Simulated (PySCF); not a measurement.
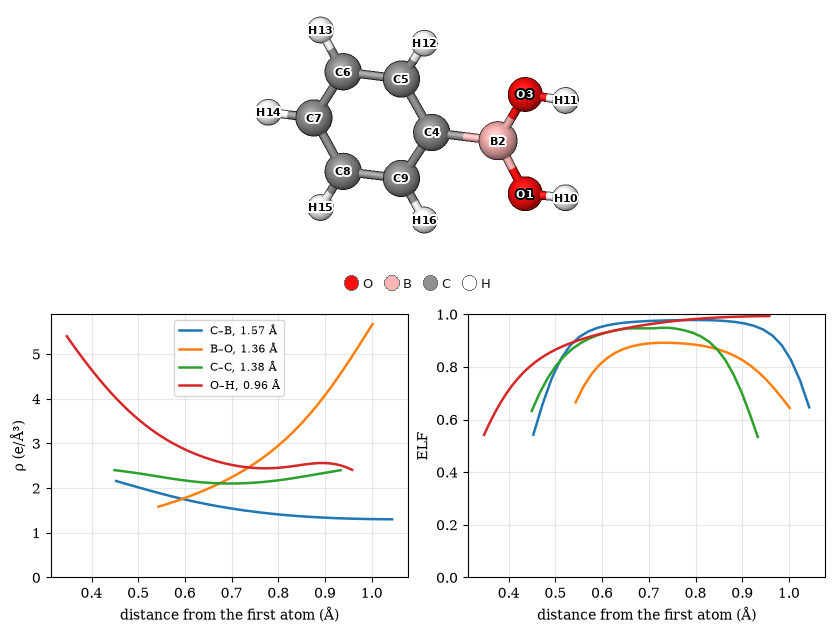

C6H7BO2 (phenylboronic acid). Total electron density and ELF along straight lines between neighbouring atoms. The curves leave out the atomic cores. The structure is drawn too.

Geometry: GFN2-xTB.

Level of theory: B3LYP/pcSseg-1, SCF density, in a chloroform solvent model, non-relativistic in PySCF 2.14.0.

Input

```
{"job": {"xc": "B3LYP", "basis": "pcSseg-1", "solvent": "chloroform", "kind": "nmr", "pop": true}, "charge": 0, "multiplicity": 1}
O     -2.528619    -1.195529    -0.787795
B     -1.894084    -0.001123    -0.663971
O     -2.534236     1.192231    -0.767158
C     -0.343545     0.000249    -0.388055
C      0.362175     1.195978    -0.251331
C      1.723536     1.199692    -0.009559
C      2.411195     0.002606     0.101124
C      1.729587    -1.195642    -0.032053
C      0.368194    -1.194220    -0.273548
H     -3.471434    -1.171920    -0.956083
H     -3.476987     1.167251    -0.935566
H     -0.177303     2.127103    -0.338553
H      2.252349     2.136745     0.093450
H      3.475284     0.003555     0.290664
H      2.262999    -2.131842     0.053254
H     -0.166711    -2.126190    -0.377938
```

Command:

```sh
OMP_NUM_THREADS=1 python ens_run.py task.json out
```

Question: What can be read from the curves?

Answer: C–B (1.57 Å): the density is about 1.4 e/Å³ at the midpoint; the ELF peaks at about 1 between the atoms; a covalent bond.
B–O (1.36 Å): the density is about 2.1 e/Å³ at the midpoint; the ELF peaks at about 0.90 between the atoms (a polar covalent bond).
C–C (1.38 Å): ρ is about 2.1 e/Å³ halfway; the ELF peaks at about 0.95 between the atoms, as expected for localised, covalent bonding.
O–H (0.96 Å): ρ at the midpoint is about 3.7 e/Å³; the ELF climbs to about 1 towards the hydrogen, as it does in any bond to H (an ordinary covalent bond to hydrogen).

Timing: the B3LYP/pcSseg-1 NMR shielding run behind this (16 atoms in its input) took 31 s (wall time) on one thread of Arm Neoverse V1, with a peak memory of 0.96 GiB. The host was shared with other jobs.
